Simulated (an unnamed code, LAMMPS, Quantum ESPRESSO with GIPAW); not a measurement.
# From local structure to NMR parameters in Si11Ca4O26

The model is a silicate glass of 41 atoms, Si11Ca4O26, relaxed by DFT.

```
Si Ca O
1.0
     8.20994    0.15354    0.00023
     0.15354    8.47970   -0.21439
     0.00023   -0.21439    7.98246
Si Ca O
11 4 26
Direct
  0.20468 0.58162 0.83706
  0.95616 0.35833 0.91121
  0.66557 0.57631 0.00762
  0.13117 0.70223 0.47658
  0.60753 0.12524 0.35766
  0.84775 0.82637 0.25609
  0.43987 0.62013 0.28496
  0.06948 0.09790 0.17212
  0.61851 0.85160 0.78891
  0.35063 0.98322 0.58031
  0.35068 0.87673 0.04865
  0.43851 0.23077 0.95558
  0.23388 0.32020 0.54838
  0.91542 0.07569 0.58688
  0.74327 0.47420 0.58561
  0.64193 0.65853 0.82593
  0.10900 0.61722 0.65410
  0.42184 0.08565 0.42941
  0.51471 0.93216 0.95333
  0.34106 0.44613 0.78995
  0.25287 0.04578 0.09113
  0.97150 0.31695 0.71179
  0.58357 0.19759 0.18097
  0.69376 0.22881 0.50812
  0.72462 0.95236 0.35681
  0.25283 0.57830 0.36055
  0.99888 0.21519 0.03083
  0.28716 0.11321 0.72034
  0.07008 0.17933 0.35753
  0.48513 0.85145 0.63595
  0.97864 0.92704 0.15773
  0.76331 0.69812 0.12973
  0.78319 0.93317 0.75778
  0.57192 0.58191 0.42015
  0.76115 0.41095 0.94844
  0.40274 0.80108 0.22496
  0.25515 0.75182 0.92503
  0.49447 0.52896 0.09871
  0.94739 0.71792 0.39559
  0.06511 0.51351 0.96126
  0.19077 0.88184 0.50955
```

Atoms are numbered through the whole cell, in this order.

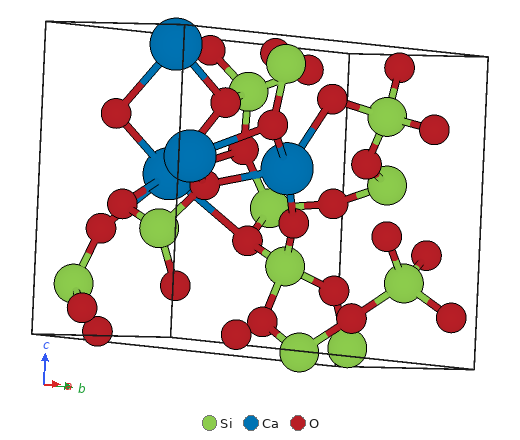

The relaxed model (silicon green, calcium blue, oxygen red). Bonds to atoms that aren't drawn are left out. Some periodic images of atoms are drawn too.

```
atom  surroundings    further  mean bond (Å)  bridge angle (°)
 Si1            Q3  next 3 Si          1.649               142
 Si2            Q3  next 3 Si          1.637               142
 Si3            Q4  next 4 Si          1.638               139
 Si4            Q4  next 4 Si          1.644               137
 Si5            Q2  next 2 Si          1.652               142
 Si6            Q4  next 4 Si          1.636               151
 Si7            Q3  next 3 Si          1.654               127
 Si8            Q3  next 3 Si          1.641               147
 Si9            Q3  next 3 Si          1.640               131
Si10            Q3  next 3 Si          1.636               136
Si11            Q4  next 4 Si          1.635               140
```

Estimate the calculated NMR parameters of the sites listed (PBE; shieldings by GIPAW, field gradients by a separate PAW run).

Shifts follow from reference lines fitted to measured solids with this functional and these files. 29Si: δ = (307.6 − σ) / 1.246, zero at TMS, fitted to 11 measured sites in Al2Si2O5(OH)4, Al2SiO5, BaSiO3, Li2Si2O5, LiAlSi2O6, Mg3Si4O10(OH)2, Na2Si2O5, SiO2 and SrLi2SiO4 and others, with a scatter of 1.4 ppm (standard error over the points kept). Those crystals were relaxed in atoms and cell by the unnamed code on the PAW set used for this model (soft_1). The σ that goes into the line is σ_iso plus the shape term of a spherical sample, 7.9 ppm here. No line is used for 43Ca: fewer than four measured compounds were at hand. The silicon line rests on four-coordinate oxides alone. Of the shifts, some of 29Si (fitted from -108.5 to -68 ppm) lie beyond the fitted range, where the error can exceed the scatter.

σ_iso holds no macroscopic shape term. These nuclei have spin ½ and no quadrupolar coupling.

```
atom  σ_iso (ppm)  span (ppm)  δ_iso (ppm)
 Si1        418.6       101.0        -95.4
 Si2        419.4        65.2        -96.1
 Si3        422.6        31.5        -98.7
 Si4        420.1        10.0        -96.7
 Si5        420.0       157.5        -96.6
 Si6        435.7        27.8       -109.2
 Si7        417.7       141.5        -94.8
 Si8        424.9       108.1       -100.5
 Si9        416.2       150.6        -93.6
Si10        411.3        80.0        -89.6
Si11        426.3        18.2       -101.6
```

The mean 29Si shift doesn't fall clearly at every step from Q2 to Q4 here (+1.6 and -6.5 ppm per bridge), as the usual order would have it; the classes hold few atoms. A cell this small, quenched at 20 K/ps, samples local units but gives no reliable shares of them. The response used a single k-point, (¼, ¼, ¼). In tests on three oxide cells of about 25 atoms that left errors of 1 to 3.5 ppm on Si and Al, under 1 ppm on B, Li and H and 5 to 12 ppm on O (r.m.s., against a shifted 2×2×2 mesh); other nuclei were not tested. Spans missed by up to 10 ppm on Si and Al and by tens of ppm on O, so none are given for anions. The reference line of 29Si has a scatter of 1.4 ppm.

Measured cost of this study's runs, whether or not they are used above (PBE, Ca4Si11O26, 41 atoms), on shared hosts:

| program | run | k-mesh | cutoff | hardware | wall time |
| --- | --- | --- | --- | --- | --- |
| unnamed code | SCF and fields at the nuclei | 2×2×2 | 420 eV | 4 threads of Arm Neoverse V1 | 29 s |

Each time is that of one step. Some steps read the files of earlier runs, which need not all be listed here.

[Logs are printed without paths, hosts, clocks, repeated set-up lines and the standing remarks that a program may print on its own settings, such as how far it seeks lower states.]

[Hosts, paths, dates, database ids (printed as entryN), source tags and the programs' standing remarks are cut or masked in the printed files.]

[Where a shifted k mesh is named, it is that of the shielding runs; field gradients and relaxations by the unnamed code can have run on the unshifted mesh.]

[This study's Quantum ESPRESSO runs used a patched development version (8.0dev).]
